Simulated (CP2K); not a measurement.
**SiHF3 (SMILES F[SiH](F)F): PM6**

Aim: the energy change on altering one bond length of SiHF3 at PM6, from 2 runs. 

The results are computed with CP2K 2026.2.

6 further runs of the same task are left out: 5 that didn't finish, 1 set aside as unsound or not needed.

### Step 1. The system as given

SiHF3 has 5 atoms, charge 0, and is taken as a singlet. SMILES: `F[SiH](F)F`. The coordinates come from a PBE0-D4/def2-TZVP relaxation.

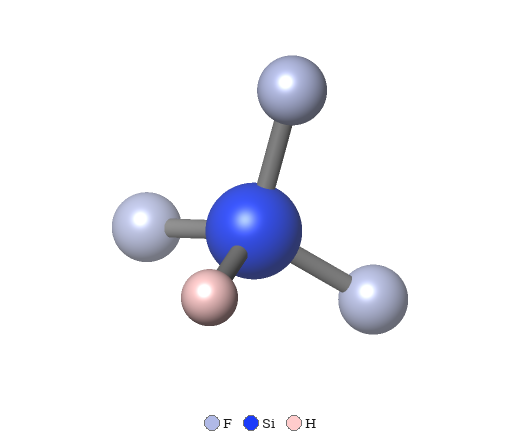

The structure, seen from a chosen angle (fluorine light blue, silicon blue, hydrogen pink).

### Step 2. A single-point energy at PM6

Input file mol.inp:

```
&GLOBAL
   PROJECT mol
   RUN_TYPE ENERGY
   PRINT_LEVEL MEDIUM
&END
&FORCE_EVAL
   METHOD QS
   &DFT
      &QS
         METHOD PM6
         EPS_DEFAULT 1.0E-10
         &SE
            &COULOMB
               CUTOFF [angstrom] 50
               RC_RANGE [angstrom] 0
            &END
            &EXCHANGE
               CUTOFF [angstrom] 50
               RC_RANGE [angstrom] 0
            &END
         &END
      &END
      &POISSON
         PERIODIC NONE
         POISSON_SOLVER ANALYTIC
      &END
      &SCF
         SCF_GUESS ATOMIC
         EPS_SCF 1.0E-07
         MAX_SCF 100
         ADDED_MOS 4
         &DIAGONALIZATION
            ALGORITHM STANDARD
         &END
         &MIXING
            METHOD DIRECT_P_MIXING
            ALPHA 0.4
         &END
      &END
      &PRINT
         &MOMENTS
            PERIODIC F
            REFERENCE COM
            MAX_MOMENT 1
         &END
         &MO ON
            ENERGIES T
            OCCUPATION_NUMBERS T
            NDIGITS 6
            &EACH
               QS_SCF 0
            &END
            ADD_LAST NUMERIC
         &END
         &HIRSHFELD OFF
         &END
      &END
   &END
   &SUBSYS
      &CELL
         ABC 14.1 14.5 14.3
         PERIODIC NONE
      &END
      &COORD
         F     -0.447100    -0.082200     1.491300
         Si     0.040700     0.001700    -0.001800
         F     -0.597100     1.281400    -0.657200
         F     -0.495900    -1.263300    -0.767200
         H      1.499400     0.062400    -0.065100
      &END
      &TOPOLOGY
         &CENTER_COORDINATES
         &END
      &END
   &END
&END
```

Started as:

```bash
$ OMP_NUM_THREADS=1 cp2k.psmp -i mol.inp -o mol.out
```

The log of the run:

```text
CP2K| version string:                                       CP2K version 2026.2
[...]
 GLOBAL| Method name                                                        CP2K
[...]
 GLOBAL| Run type                                                         ENERGY
[...]
                             - Atoms:                                          5
[...]
                             - Spherical basis functions:                     22
[...]
 Number of electrons:                                                         26
[...]
     1 P_Mix/Diag. 0.40E+00    0.0     0.85722144       -51.7679063944 -5.18E+01
[...]
    17 DIIS/Diag.  0.15E-06    0.0     0.00000010       -55.3405022719 -1.48E-12
  *** SCF run converged in    17 steps ***
  Core-core repulsion energy [eV]:                           1397.92190745231505
  Core Hamiltonian energy [eV]:                             -2541.98565259431325
  Two-electron integral energy [eV]:                         -723.65580998466282
  Electronic energy [eV]:                                   -2903.81355758664495
  Total energy [eV]:                                        -1505.89165013432944
  Atomic reference energy [eV]:                              1493.56501235872520
  Heat of formation [kcal/mol]:                              -284.25904255260809
[...]
 SE_DIPOLE| Moment [Debye]         -1.23023286      -0.05127306       0.05404935
 SE_DIPOLE| Derivative [a.u.]       0.00000000       0.00000000       0.00000000
 ENERGY| Total FORCE_EVAL ( QS ) energy [hartree]            -55.340502271864459
[...]
```

Wall time 0.26 s (1 thread of Arm Neoverse V1, shared host).

### Step 3. The distorted shape

Input file job.inp:

```
&GLOBAL
 PROJECT_NAME job
 RUN_TYPE ENERGY
 PRINT_LEVEL MEDIUM
&END GLOBAL
&FORCE_EVAL
 METHOD Quickstep
 &DFT
  &QS
   METHOD PM6
   EPS_DEFAULT 1.0E-10
   &SE
    &COULOMB
     CUTOFF [angstrom] 50
     RC_RANGE [angstrom] 0
    &END COULOMB
    &EXCHANGE
     CUTOFF [angstrom] 50
     RC_RANGE [angstrom] 0
    &END EXCHANGE
   &END SE
  &END QS
  &POISSON
   PERIODIC NONE
   POISSON_SOLVER ANALYTIC
  &END POISSON
  &SCF
   SCF_GUESS ATOMIC
   EPS_SCF 1.0E-07
   MAX_SCF 100
   ADDED_MOS 4
   &DIAGONALIZATION
    ALGORITHM STANDARD
   &END DIAGONALIZATION
   &MIXING
    METHOD DIRECT_P_MIXING
    ALPHA 0.4
   &END MIXING
  &END SCF
  &PRINT
   &MOMENTS
    PERIODIC F
    REFERENCE COM
    MAX_MOMENT 1
   &END MOMENTS
   &MO ON
    ENERGIES T
    OCCUPATION_NUMBERS T
    NDIGITS 6
    &EACH
     QS_SCF 0
    &END EACH
    ADD_LAST NUMERIC
   &END MO
   &HIRSHFELD OFF
   &END HIRSHFELD
  &END PRINT
 &END DFT
 &SUBSYS
  ! box in angstrom
  &CELL
   ABC 14.6 16.1 15.2
   PERIODIC NONE
  &END CELL
  &COORD
   F      0.196830     1.435823     2.409794
   Si     0.684630     1.519723     0.916694
   F      0.046830     2.799423     0.261294
   F     -0.495900    -1.263300    -0.767200
   H      2.143330     1.580423     0.853394
  &END COORD
  &TOPOLOGY
   &CENTER_COORDINATES
   &END CENTER_COORDINATES
  &END TOPOLOGY
 &END SUBSYS
&END FORCE_EVAL
```

Started as:

```bash
$ OMP_NUM_THREADS=1 cp2k.psmp -i job.inp -o job.out
```

The log of the run:

```text
CP2K| version string:                                       CP2K version 2026.2
[...]
 GLOBAL| Method name                                                        CP2K
[...]
 GLOBAL| Run type                                                         ENERGY
[...]
                             - Atoms:                                          5
[...]
                             - Spherical basis functions:                     22
[...]
 Number of electrons:                                                         26
[...]
     1 P_Mix/Diag. 0.40E+00    0.0     0.90494405       -52.0402318105 -5.20E+01
[...]
    32 DIIS/Diag.  0.66E-07    0.0     0.00000007       -55.1004585740 -7.11E-14
  *** SCF run converged in    32 steps ***
  Core-core repulsion energy [eV]:                           1135.60366261865806
  Core Hamiltonian energy [eV]:                             -2570.46846756950617
  Two-electron integral energy [eV]:                         -128.98984795619853
  Electronic energy [eV]:                                   -2634.96339154760562
  Total energy [eV]:                                        -1499.35972892894733
  Atomic reference energy [eV]:                              1493.56501235872520
  Heat of formation [kcal/mol]:                              -133.62934922733248
[...]
 SE_DIPOLE| Moment [Debye]         -5.11423811      -8.62842367      -5.11852465
 SE_DIPOLE| Derivative [a.u.]       0.00000000       0.00000000       0.00000000
 ENERGY| Total FORCE_EVAL ( QS ) energy [hartree]            -55.100458573983637
[...]
```

Wall time 0.28 s (1 thread of Arm Neoverse V1, shared host).

### Step 4. Summary of results

Level: PM6.

```
                                                          quantity            value
                                         first shape: total energy     -55.34050 Eh
                                        first shape: dipole moment           1.23 D
                                          first shape: HOMO energy        -12.73 eV
                                          first shape: LUMO energy          0.22 eV
                                        first shape: HOMO–LUMO gap         12.95 eV
                                    first shape: heat of formation  -284.3 kcal/mol
                                     distorted shape: total energy     -55.10046 Eh
                                    distorted shape: dipole moment          11.26 D
                                      distorted shape: HOMO energy         -8.28 eV
                                      distorted shape: LUMO energy         -3.17 eV
                                    distorted shape: HOMO–LUMO gap          5.11 eV
                                distorted shape: heat of formation  -133.6 kcal/mol
energy change with the Si2–F4 bond stretched from 1.573 to 3.460 Å         6.532 eV
```

One bond (distorted shape) is far stretched, which a spin-restricted single reference describes badly. With the Si2–F4 bond stretched from 1.573 to 3.460 Å the energy rises by 6.53 eV (630 kJ/mol). The first shape isn't relaxed at this level, so the change isn't measured from a minimum. A restricted reference can't describe the breaking bond well at this length.
